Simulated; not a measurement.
# In2Se2 monolayer in a perpendicular field

What dipole does a perpendicular field induce in the In2Se2 monolayer, and does the gap follow? A positive field points along +c.

Calculated with an electronic-structure code; plane-wave DFT, PBE-D3(BJ), built-in PAW (set soft_1); PAW set soft_1.

## Step 1: Starting point

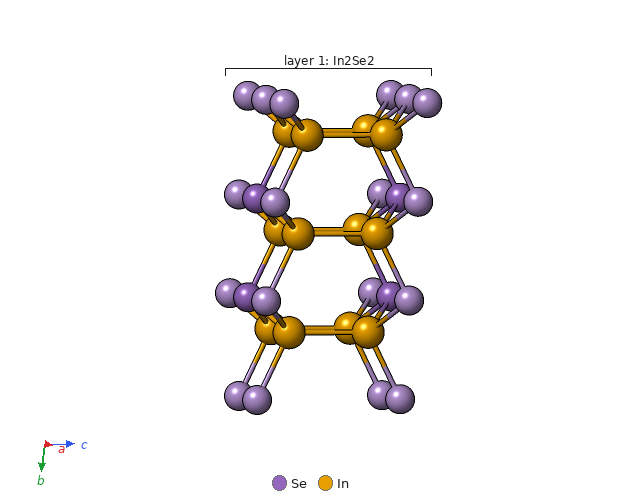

The cell as given, from the side, with the c axis across the page (selenium purple, indium orange). 1×2×1 cells are drawn. Some periodic images of atoms are drawn too.

The cell holds 4 atoms: 2 Se and 2 In. Cell: a = 4.134 Å, b = 4.134 Å, c = 41.243 Å, α = 90.0°, β = 90.0°, γ = 120.0°. Vacuum lies along c.

## Step 2: Relaxing the slab

The starting cell is a guess, so the in-plane lattice and the atoms are relaxed first, with the slab cut off from its images along the normal.

The input, input.yaml:

```yaml
crystal:
  lattice:
    - [4.134, 0.0, 0.0]
    - [-2.067, 3.5801490192, 0.0]
    - [0.0, 0.0, 41.2429094638]
  atoms:
    - { symbol: Se, position: [0.3333333333, 0.6666666667, 0.4376509862] }
    - { symbol: In, position: [0.0, 0.0, 0.4655698393] }
    - { symbol: In, position: [0.0, 0.0, 0.5344301607] }
    - { symbol: Se, position: [0.3333333333, 0.6666666667, 0.5623490138] }
  periodic: [true, true, false]
kpoints:
  mp_grid: { grid: [12, 12, 1] }
hamiltonian:
  xc: pbe
  dispersion: d3bj
  pseudopotentials: { kind: paw, paw: { folder: soft_1 } }
scf:
  occupations: { method: fermi_dirac, width: 0.05 }
  convergence: { dr2_threshold: 1.0e-09 }
relax:
  f_tol: 0.004
  max_steps: 90
  cell: {}
output:
  write_potential: true
  write_density: true
  volumetric_format: npy
```

The run is started by

```console
> dft run input.yaml --threads 2 --pin off --max-ram 3072MiB --backend cpu --events-out ev --progress --plain --runs-dir out
```

Numbers of over 12 decimals in the logs are rounded to 6 here.

What it wrote:

```text
Warning: relax.cell: scf.convergence.dr2_threshold = 1e-9 eV is looser than the 1.74438096847e-10 eV advised for a relaxation that steers and ends on the stress (1e-10 eV for each atom of the cell: 4, times the square of relax.cell.stress_2d_tol = 0.05 N/m over 15.1 Å (the atoms' height at the walk's start and 5 Å past either face), 3.302e-2 GPa, over a crystal's default 0.05). What an SCF threshold leaves in a stress goes as its square root, and in the free energy as the threshold itself, and one threshold admits the most on a small cell: [figures from the program's tests cut] Set scf.convergence.dr2_threshold to 1.74438096847e-10 eV or tighter. [rest of the remark cut]
Engine: dft, aarch64-unknown-linux-gnu
Pseudopotentials: kind: paw
Pseudopotential: Se, paw, valence charge 16, recommended cutoff 420 eV (normal), soft_1/Se.paw
Pseudopotential: In, paw, valence charge 13, recommended cutoff 420 eV (normal), soft_1/In.paw
Functional definition: PBE
  parameter kappa = 0.804
  parameter beta = 0.066725
  exchange = pbe_x(kappa = kappa, mu = beta*pi^2/3)
  correlation = pbe_c(beta = beta)
Crystal: 4 atoms, lattice volume = 610.409 Å³
Basis set: ecut = 420 eV, 11765 PW (Γ), exchange–correlation on 60×60×576 points (8 copies of the dense FFT grid, shifted against one another)
Bands: 35, of which v1, the nominal top of the filled ones, is band 29 counted from 1 (28 counted from 0)
Symmetry: 12 space group operations
Space group: P-6m2 (ITA 187), of the structure as read, at distance tolerance 8.5e-5 Å
k-points: 19 of 144 (time reversal used)
Non-local potential: Se, projectors of the file, l = 0: 2, l = 1: 2, l = 2: 3, l = 3: 1
Non-local potential: In, projectors of the file, l = 0: 2, l = 1: 2, l = 2: 2, l = 3: 1
PAW form: soft (Blöchl's): semilocal exchange-correlation on the pseudo side does not see the compensation charge
PAW one-centre angular grid: Se, 590 points (default); XC on 64 Gauss nodes
PAW one-centre angular grid: In, 590 points (default); XC on 64 Gauss nodes
Initial density: superposition of atomic densities (neutral atoms: chi_scale 0, normalization atom)
Initial wavefunctions: pseudopotential atomic-orbital guess
Functional: x = pbe(κ = 0.804, μ = 0.219515), c = pbe(β = 0.066725)
SCF iter   1: F=—  HF=-22137.361351 eV  |F-HF|=—  |Δ(HF+E_count)|=         —  Δρ=1.30e-2  dr2=1.90e0  ethr=3.10e-3  ⟨swp⟩=14.1  Hψ=3978  notcnv=0
preconditioner: auto → Resta (q_TF=auto, 1.843 Å⁻¹)  ε∞=1.5  [insulator: Δε(μ)=1.140 eV  Ē_g=13.556 eV  σ=0.050 eV  W_gap=1.00  n_scr=66 (ndim 8)  ℏωp=9.3 eV  f_vac=0.780  D(μ)=0.00/eV (n_scr^D=0)  ε∞_Penn≈1.5  vacuum switching on, ρ_ref=1.3e-2 e/Å³]
SCF iter   2: F=—  HF=-22136.953638 eV  |F-HF|=—  |Δ(HF+E_count)|=   4.08e-1  Δρ=6.42e-3  dr2=5.17e-1  ethr=3.10e-3  ⟨swp⟩=4.1  Hψ=1323  notcnv=0  defer=19
SCF iter   3: F=—  HF=-22136.900211 eV  |F-HF|=—  |Δ(HF+E_count)|=   5.34e-2  Δρ=3.73e-3  dr2=1.43e-1  ethr=8.92e-4  ⟨swp⟩=4.1  Hψ=1334  notcnv=0  defer=19
SCF iter   4: F=—  HF=-22136.886212 eV  |F-HF|=—  |Δ(HF+E_count)|=   1.40e-2  Δρ=1.59e-3  dr2=1.76e-2  ethr=2.46e-4  ⟨swp⟩=3.1  Hψ=1129  notcnv=0  defer=19
SCF iter   5: F=—  HF=-22136.885825 eV  |F-HF|=—  |Δ(HF+E_count)|=   3.87e-4  Δρ=3.85e-4  dr2=9.33e-4  ethr=3.03e-5  ⟨swp⟩=2.7  Hψ=1044  notcnv=0  defer=19
SCF iter   6: F=—  HF=-22136.886029 eV  |F-HF|=—  |Δ(HF+E_count)|=   2.04e-4  Δρ=9.43e-5  dr2=4.03e-5  ethr=1.61e-6  ⟨swp⟩=3.3  Hψ=1400  notcnv=0  defer=19
SCF iter   7: F=—  HF=-22136.886088 eV  |F-HF|=—  |Δ(HF+E_count)|=   5.97e-5  Δρ=2.72e-5  dr2=3.68e-6  ethr=6.95e-8  ⟨swp⟩=3.2  Hψ=1152  notcnv=0  defer=19
SCF iter   8: F=—  HF=-22136.886156 eV  |F-HF|=—  |Δ(HF+E_count)|=   6.78e-5  Δρ=3.59e-6  dr2=8.96e-8  ethr=6.35e-9  ⟨swp⟩=3.4  Hψ=1399  notcnv=0  defer=19
SCF iter   9: F=—  HF=-22136.886156 eV  |F-HF|=—  |Δ(HF+E_count)|=   9.24e-8  Δρ=1.96e-6  dr2=2.56e-8  ethr=1.55e-10  ⟨swp⟩=2.7  Hψ=1440  notcnv=0  defer=19
SCF iter  10: F=-22136.886156 eV  HF=-22136.886156 eV  |F-HF|=2.91e-10  |Δ(HF+E_count)|=   6.36e-9  Δρ=3.81e-7  dr2=7.17e-10  ethr=1.72e-12  ⟨swp⟩=9.3  Hψ=5363  notcnv=0
SCF 1 converged in 10 iterations: F = -22136.886156 eV  dr2 = 7.17e-10
  greatest PAW one-centre occupation: 1.000 electrons in one spin orbital (limit 2), on the Se atom at site 0 (counted from 0), in its partial waves of l = 2
relax step   1: F+E_penalty+E_count = -22136.88615636 eV  Δ(F+E_penalty+E_count) = +0.000e0 eV  max|allowed force component| = 6.325e-1 eV/Å  Δτ_max = 0.0000 Å  P = -0.249 N/m  Ω = 610.409 Å³  fix = [c, alpha, beta]  reactions: c +0.000 N/m  (10 SCF iters, accepted)
Crystal: 4 atoms, lattice volume = 587.904 Å³
Basis set: ecut = 420 eV, 11489 PW (Γ), exchange–correlation on 60×60×576 points (8 copies of the dense FFT grid, shifted against one another)
Initial density: handed on by an earlier stage of this run
Initial wavefunctions: those handed on with the density
iter 1 solved again at ethr=2.42e-4 eV; its pass at ethr=3.10e-3 eV (dr2=1.40e-1 eV) is discarded
SCF iter   1: F=—  HF=-22136.853607 eV  |F-HF|=—  |Δ(HF+E_count)|=         —  Δρ=3.39e-3  dr2=1.40e-1  ethr=2.42e-4  ⟨swp⟩=2.1  Hψ=4407  notcnv=0
preconditioner: auto → Resta (q_TF=auto, 1.855 Å⁻¹)  ε∞=1.5  [insulator: Δε(μ)=1.785 eV  Ē_g=13.620 eV  σ=0.050 eV  W_gap=1.00  n_scr=66 (ndim 8)  ℏωp=9.4 eV  f_vac=0.777  D(μ)=0.00/eV (n_scr^D=0)  ε∞_Penn≈1.5  vacuum switching on, ρ_ref=1.3e-2 e/Å³]
SCF iter   2: F=—  HF=-22136.832551 eV  |F-HF|=—  |Δ(HF+E_count)|=   2.11e-2  Δρ=2.12e-3  dr2=8.04e-2  ethr=2.42e-4  ⟨swp⟩=4.2  Hψ=1154  notcnv=0
SCF iter   3: F=—  HF=-22136.820174 eV  |F-HF|=—  |Δ(HF+E_count)|=   1.24e-2  Δρ=1.11e-3  dr2=1.27e-2  ethr=1.39e-4  ⟨swp⟩=3.5  Hψ=1207  notcnv=0  defer=20
SCF iter   4: F=—  HF=-22136.818517 eV  |F-HF|=—  |Δ(HF+E_count)|=   1.66e-3  Δρ=3.66e-4  dr2=1.29e-3  ethr=2.19e-5  ⟨swp⟩=2.7  Hψ=1134  notcnv=0  defer=20
SCF iter   5: F=—  HF=-22136.818501 eV  |F-HF|=—  |Δ(HF+E_count)|=   1.61e-5  Δρ=1.05e-4  dr2=5.07e-5  ethr=2.23e-6  ⟨swp⟩=2.7  Hψ=916  notcnv=0  defer=20
SCF iter   6: F=—  HF=-22136.818496 eV  |F-HF|=—  |Δ(HF+E_count)|=   4.27e-6  Δρ=1.56e-5  dr2=1.81e-6  ethr=8.74e-8  ⟨swp⟩=2.9  Hψ=1301  notcnv=0  defer=20
SCF iter   7: F=—  HF=-22136.818564 eV  |F-HF|=—  |Δ(HF+E_count)|=   6.74e-5  Δρ=3.45e-6  dr2=6.10e-8  ethr=3.13e-9  ⟨swp⟩=3.2  Hψ=1340  notcnv=0  defer=20
SCF iter   8: F=—  HF=-22136.818564 eV  |F-HF|=—  |Δ(HF+E_count)|=   8.51e-8  Δρ=1.09e-6  dr2=5.47e-9  ethr=1.05e-10  ⟨swp⟩=2.9  Hψ=1352  notcnv=0  defer=20
[...]
preconditioner: auto → Resta (q_TF=auto, 1.849 Å⁻¹)  ε∞=1.5  [insulator: Δε(μ)=1.377 eV  Ē_g=13.794 eV  σ=0.050 eV  W_gap=1.00  n_scr=66 (ndim 8)  ℏωp=9.4 eV  f_vac=0.783  D(μ)=0.00/eV (n_scr^D=0)  ε∞_Penn≈1.5  vacuum switching on, ρ_ref=1.4e-2 e/Å³]
SCF iter   2: F=—  HF=-22136.958102 eV  |F-HF|=—  |Δ(HF+E_count)|=   9.81e-3  Δρ=1.25e-3  dr2=2.12e-2  ethr=8.69e-5  ⟨swp⟩=3.4  Hψ=1174  notcnv=0
SCF iter   3: F=—  HF=-22136.954656 eV  |F-HF|=—  |Δ(HF+E_count)|=   3.45e-3  Δρ=5.97e-4  dr2=4.33e-3  ethr=3.66e-5  ⟨swp⟩=3.1  Hψ=1195  notcnv=0  defer=2
SCF iter   4: F=—  HF=-22136.954038 eV  |F-HF|=—  |Δ(HF+E_count)|=   6.18e-4  Δρ=2.60e-4  dr2=8.17e-4  ethr=7.47e-6  ⟨swp⟩=1.8  Hψ=841  notcnv=0  defer=2
SCF iter   5: F=—  HF=-22136.953926 eV  |F-HF|=—  |Δ(HF+E_count)|=   1.12e-4  Δρ=6.79e-5  dr2=3.53e-5  ethr=1.41e-6  ⟨swp⟩=2.5  Hψ=959  notcnv=0  defer=2
SCF iter   6: F=—  HF=-22136.953918 eV  |F-HF|=—  |Δ(HF+E_count)|=   8.92e-6  Δρ=1.15e-5  dr2=8.78e-7  ethr=6.09e-8  ⟨swp⟩=2.9  Hψ=1146  notcnv=0  defer=2
SCF iter   7: F=—  HF=-22136.953983 eV  |F-HF|=—  |Δ(HF+E_count)|=   6.59e-5  Δρ=2.30e-6  dr2=3.16e-8  ethr=1.51e-9  ⟨swp⟩=3.2  Hψ=1238  notcnv=0  defer=2
SCF iter   8: F=—  HF=-22136.953983 eV  |F-HF|=—  |Δ(HF+E_count)|=   3.20e-8  Δρ=6.94e-7  dr2=1.86e-9  ethr=5.44e-11  ⟨swp⟩=3.0  Hψ=1264  notcnv=0  defer=2
SCF iter   9: F=-22136.953983 eV  HF=-22136.953983 eV  |F-HF|=1.64e-10  |Δ(HF+E_count)|=   3.23e-9  Δρ=1.15e-7  dr2=1.04e-10  ethr=1.72e-12  ⟨swp⟩=10.2  Hψ=4602  notcnv=0
SCF 3 converged in 9 iterations: F = -22136.953983 eV  dr2 = 1.04e-10
relax step   3: F+E_penalty+E_count = -22136.95398348 eV  Δ(F+E_penalty+E_count) = -6.783e-2 eV  max|allowed force component| = 7.426e-2 eV/Å  Δτ_max = 0.0849 Å  P = -0.909 N/m  Ω = 597.971 Å³  energy of the carried Pulay correction = +2.764e-4 eV  fix = [c, alpha, beta]  reactions: c +0.000 N/m  (9 SCF iters, accepted)
[...]
relax step   4: F+E_penalty+E_count = -22136.96641005 eV  Δ(F+E_penalty+E_count) = -1.243e-2 eV  max|allowed force component| = 8.351e-2 eV/Å  Δτ_max = 0.0357 Å  P = -0.585 N/m  Ω = 585.992 Å³  energy of the carried Pulay correction = +5.517e-4 eV  fix = [c, alpha, beta]  reactions: c +0.000 N/m  (8 SCF iters, accepted)
[...]
relax step   5: F+E_penalty+E_count = -22136.96958630 eV  Δ(F+E_penalty+E_count) = -3.176e-3 eV  max|allowed force component| = 9.844e-3 eV/Å  Δτ_max = 0.0008 Å  P = -0.026 N/m  Ω = 579.297 Å³  energy of the carried Pulay correction = +7.098e-4 eV  fix = [c, alpha, beta]  reactions: c +0.000 N/m  (7 SCF iters, accepted)
[...]
relax step   6: F+E_penalty+E_count = -22136.96959824 eV  Δ(F+E_penalty+E_count) = -1.194e-5 eV  max|allowed force component| = 3.680e-4 eV/Å  Δτ_max = 0.0004 Å  P = -0.001 N/m  Ω = 579.154 Å³  energy of the carried Pulay correction = +7.132e-4 eV  fix = [c, alpha, beta]  reactions: c +0.000 N/m  (5 SCF iters, accepted)
Basis set: ecut = 420 eV, 11369 PW (Γ), exchange–correlation on 54×54×576 points (8 copies of the dense FFT grid, shifted against one another)
Initial wavefunctions: pseudopotential atomic-orbital guess (no wavefunctions were taken with the density)
iter 1 solved again at ethr=1.68e-7 eV; its pass at ethr=3.10e-3 eV (dr2=9.76e-5 eV) is discarded
SCF iter   1: F=—  HF=-22136.968864 eV  |F-HF|=—  |Δ(HF+E_count)|=         —  Δρ=2.48e-5  dr2=6.68e-7  ethr=1.68e-7  ⟨swp⟩=5.9  Hψ=6679  notcnv=0
SCF iter   2: F=—  HF=-22136.968924 eV  |F-HF|=—  |Δ(HF+E_count)|=   5.98e-5  Δρ=1.20e-5  dr2=1.81e-7  ethr=1.15e-9  ⟨swp⟩=3.1  Hψ=1482  notcnv=0
SCF iter   3: F=—  HF=-22136.968924 eV  |F-HF|=—  |Δ(HF+E_count)|=   1.60e-7  Δρ=2.76e-6  dr2=3.72e-8  ethr=3.12e-10  ⟨swp⟩=3.0  Hψ=1147  notcnv=0
SCF iter   4: F=—  HF=-22136.968924 eV  |F-HF|=—  |Δ(HF+E_count)|=   1.10e-8  Δρ=1.14e-6  dr2=4.74e-8  ethr=6.42e-11  ⟨swp⟩=3.2  Hψ=1459  notcnv=0
SCF iter   5: F=-22136.968924 eV  HF=-22136.968924 eV  |F-HF|=1.20e-10  |Δ(HF+E_count)|=   7.88e-9  Δρ=2.47e-7  dr2=2.25e-10  ethr=1.72e-12  ⟨swp⟩=15.2  Hψ=5548  notcnv=0
SCF 7 converged in 5 iterations: F = -22136.968924 eV  dr2 = 2.25e-10
relax step   7: F+E_penalty+E_count = -22136.96892376 eV  Δ(F+E_penalty+E_count) = +6.745e-4 eV  max|allowed force component| = 4.372e-4 eV/Å  Δτ_max = 0.0000 Å  P = -0.003 N/m  Ω = 579.154 Å³  fix = [c, alpha, beta]  reactions: c +0.000 N/m  stress off target by 3.24e-3 N/m on what of the cell is left free  SCF on the basis re-selected at this cell (its energy is not comparable with the rows above)  (5 SCF iters)
basis re-selected at this cell: Δ(F+E_penalty+E_count) = +6.745e-4 eV, ΔP = -0.002 N/m vs the last step (what re-selecting the basis moved, of the pressure what is left beyond the Pulay correction that the steps carried, after the strain that the cell walked since its last selection, with what the two solves' SCF thresholds leave and, on support functions, any second-order correction that the steps lacked; it is no measure of the basis error at this ecutwfc). The dense FFT grid was sized anew with the basis: this SCF ran on 27×27×288 points, the steps before it on 30×30×288, so part of this shift can come from that change (see relax.cell in the input reference). [rest of the remark cut]
SCF converged after 5 iterations
Free energy (F): -22136.968924 eV
Harris-Foulkes:  -22136.968924 eV  (|F-HF|=1.20e-10)
Internal energy: -22136.968924 eV  (E = F + TS)
E sigma→0 (E₀):  -22136.968924 eV
Entropy (-TS):   -0.000000 eV (-0.000 meV/atom)
Fermi energy:    -5.098288 eV
--- Per-component energies (eV) ---
  E_band       = -1634.716578
  E_kinetic    = 657.139635
  E_local      = -175523.599582  (includes V_loc(G=0)·N_el)
  E_nonlocal   = -54.360230
  E_hartree    = 87287.952454
  E_xc         = -455.129241
  E_vxc        = -358.159740  (∫ρ·V_xc dr)
  E_paw        = -12679.372096  (= ΣΔE_a)
  E_vpaw       = -931.639663  (= ΣTr[D̂ρ^β])
  E_aug_tail   = -0.000453  (compensation charges beyond the density's cutoff)
  E_ewald      = 78631.286420
  E_disp       = -0.885832  (pairwise vdW)
  E_smearing   = -0.000000  (= −TS)
  E_closure    = -0.000000  (closes the sum)
  Σ components = -22136.968924   (vs F -22136.968924, Δ=0.00e0)
--- Forces (eV/Å), atoms counted from 1 ---
  atom   1  Se     0.00000000     0.00000000    -0.00043718
  atom   2  In    -0.00000000    -0.00000000     0.00003740
  atom   3  In    -0.00000000    -0.00000000    -0.00003740
  atom   4  Se     0.00000000     0.00000000     0.00043718
  max |Σ_I F_I| component: 6.14e-17 eV/Å
--- 2D stress c σ (N/m, compression-positive) ---
       -0.003243      -0.000000       0.000000
       -0.000000      -0.003243      -0.000000
        0.000000       0.000000       0.000000
  P = ½ c Tr σ = -0.0032 N/m
--- Band table (eV; the first three rows and the last of 19) ---
  k-point 0: bands = [... 25 lower, -6.4397, -6.3663, -6.3663, -6.0640, -4.3642, -3.1462, -0.9118, -0.9118, ... 2 higher]
  k-point 1: bands = [... 25 lower, -6.7632, -6.5259, -6.4424, -6.0156, -3.9966, -2.7636, -1.3256, -0.8435, ... 2 higher]
  k-point 2: bands = [... 25 lower, -7.3865, -6.7450, -6.6374, -5.9953, -3.4509, -2.4814, -1.5775, -0.7111, ... 2 higher]
  k-point 18: bands = [... 25 lower, -8.7212, -7.7088, -7.2515, -7.0615, -3.4193, -2.8835, -1.9471, -0.9400, ... 2 higher]
  the weakly bound empty levels are not read free of the cell's end (no_gap_told)
--- Relaxed structure (6 steps of the walk, 5 accepted, 1 SCFs on fresh bases) ---
  F+E_penalty+E_count = -22136.96892376 eV   max|allowed force component| = 4.372e-4 eV/Å   (the final SCF, on the basis selected at the relaxed cell)
  cell:  # Å, volume = 579.1541 Å³
    - [4.026773, 0.0, 0.0]
    - [-2.013386, 3.487287, 0.0]
    - [0.0, 0.0, 41.2429094638]
  atoms:
    - { symbol: Se, position: [0.333333, 0.666667, 0.434717] }
    - { symbol: In, position: [0, -3.700743415524893e-17, 0.466122] }
    - { symbol: In, position: [0, -3.700743415524893e-17, 0.533878] }
    - { symbol: Se, position: [0.333333, 0.666667, 0.565283] }
```

The job ended after 100 s (2 threads of Arm Neoverse V2, shared host; peak memory 0.88 GiB; 3.3 min of CPU time).

The steps of the relaxation:

```
step  energy less that of the first step (eV)  largest force component (eV/Å)  volume (Å³)
   1                                   0.0000                          0.6325       610.41
   2                                   0.0676                          1.5226       587.90
   3                                  -0.0678                          0.0743       597.97
   4                                  -0.0803                          0.0835       585.99
   5                                  -0.0834                          0.0098       579.30
   6                                  -0.0834                          0.0004       579.15
  7*                                  -0.0828                          0.0004       579.15
```

Relaxation steps marked * repeat the geometry before them on a plane-wave basis chosen anew for their cell, so energy and pressure can jump there. Relaxation step 2 was tried and not accepted.

Forces are held to the 12 operations that the run works with; a distortion that breaks them can't arise in this run.

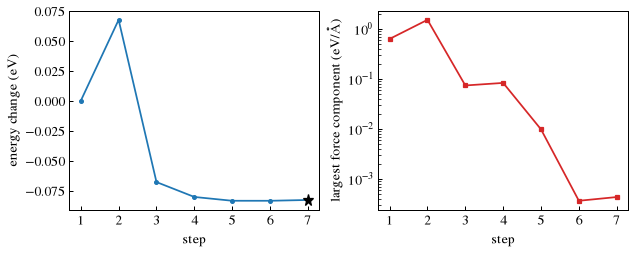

Energy and largest force along the relaxation. Stars mark steps on a basis chosen anew.

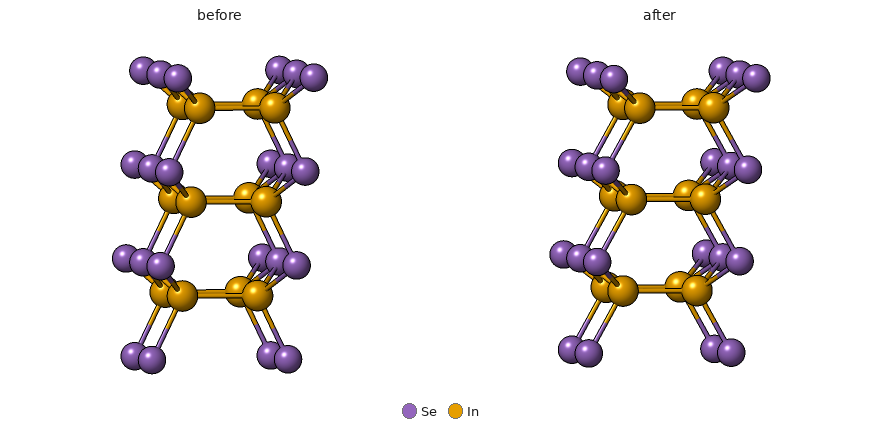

The structure before and after the relaxation, drawn at the same scale.

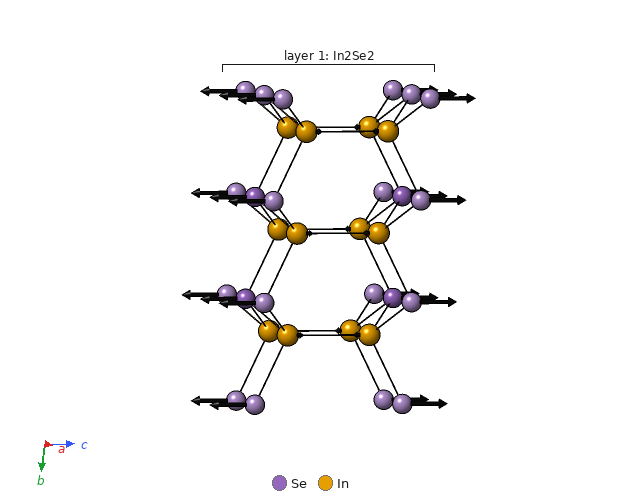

Displacements in the relaxation, exaggerated, measured against the changing cell; the longest in the cell stands for 0.12 Å. 1×2×1 cells are drawn. Some periodic images of atoms are drawn too.

| cell as run | before | after | change |
| --- | --- | --- | --- |
| a (Å) | 4.134 | 4.027 | -2.6 % |
| b (Å) | 4.134 | 4.027 | -2.6 % |

The atoms that moved most (Å, along periodic axes as changes of fractional coordinates times the final cell, across vacuum about the mean position):

```
atom     dx     dy      dz  length
 Se1  0.000  0.000  -0.121   0.121
 Se4  0.000  0.000   0.121   0.121
 In2  0.000  0.000   0.023   0.023
 In3  0.000  0.000  -0.023   0.023
```

The relaxed structure:

```cif
data_structure
_symmetry_space_group_name_H-M 'P 1'
_symmetry_Int_Tables_number 1
_cell_length_a 4.0268
_cell_length_b 4.0268
_cell_length_c 41.2429
_cell_angle_alpha 90.000
_cell_angle_beta 90.000
_cell_angle_gamma 120.000
_cell_volume 579.15
loop_
_atom_site_label
_atom_site_type_symbol
_atom_site_fract_x
_atom_site_fract_y
_atom_site_fract_z
_atom_site_occupancy
Se1 Se 0.33333 0.66667 0.43472 1
In2 In 0.00000 0.00000 0.46612 1
In3 In 0.00000 0.00000 0.53388 1
Se4 Se 0.33333 0.66667 0.56528 1
```

The lattice constant a goes from 4.134 to 4.027 Å.

(Continued in part 2 of 2.)

[Logs are printed without paths, hosts, clocks, repeated set-up lines and the standing remarks that a program may print on its own settings, such as how far it seeks lower states.]

[Hosts, paths, dates, database ids (printed as entryN), source tags and the programs' standing remarks are cut or masked in the printed files.]

[Maps of the electrostatic potential energy from the program leave out the sawtooth potential of an applied field or a dipole correction, so their vacuum need not be flat; planar profiles and work functions include it.]
